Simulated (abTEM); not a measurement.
# High-resolution microscope picture of CsPbBr₃ along [001]

CsPbBr₃ in the cubic space group Pm3̄m, a = 5.969 Å. Simulated picture (abTEM, multislice) for a parallel beam of 300 keV electrons through 12 Å of crystal, with a spherical aberration of −8.0 µm and a 35 mrad aperture. Underfocus counts as positive. On the right, the intensity at the marked columns in five pictures at separate settings of the focus.

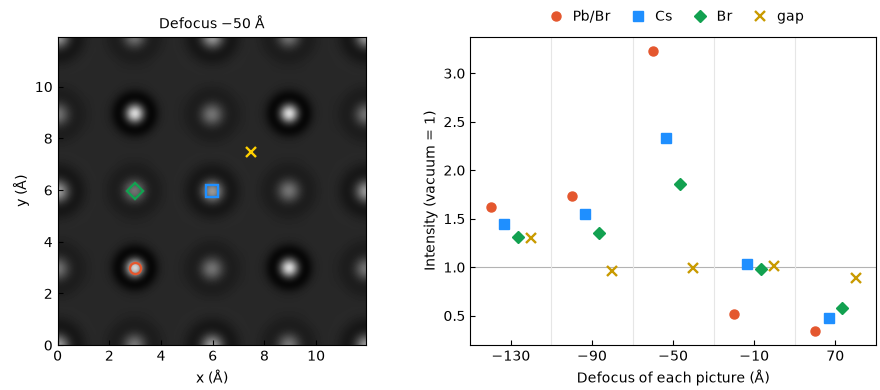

The Pb/Br column is dark at a defocus of 70 Å (0.34 of the vacuum level) and bright at −50 Å (3.23). So a spot's brightness alone doesn't tell whether an atom sits there. In the picture shown, the darkest of these places is the gap between the columns (0.99) and the brightest the Pb/Br column (3.23).

Measured cost: 3.7 s on 1 thread of Intel Xeon Platinum 8581C at 2.10GHz (Emerald Rapids), shared host (abTEM, HRTEM image, CsPbBr3).
